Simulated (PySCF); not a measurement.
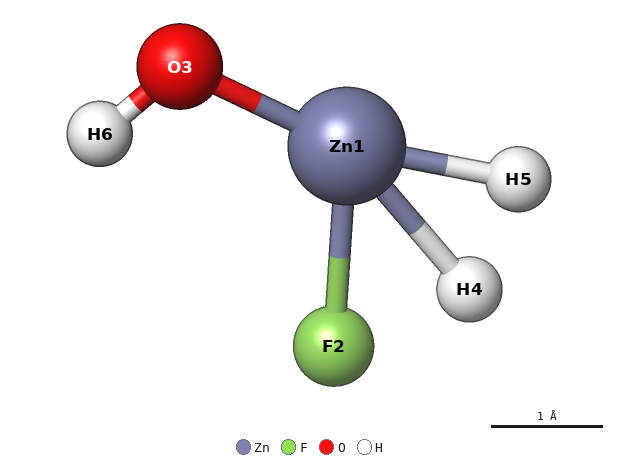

(Drawn from a calculation with PySCF.)

Numbered structure. Geometry: start.

Q: What is the geometry at O3?

A: O3 has 2 neighbours (Zn1 at 1.72, H6 at 0.96 Å); the arrangement is bent.

Q: Which bond is the longest?

A: Zn1–F2, 1.924 Å.

Run time: a run of the PBE0-D4/def2-SVP calculation behind this (6 atoms in its input) took 34 s on 4 threads of Arm Neoverse V2. The host was shared with other jobs.
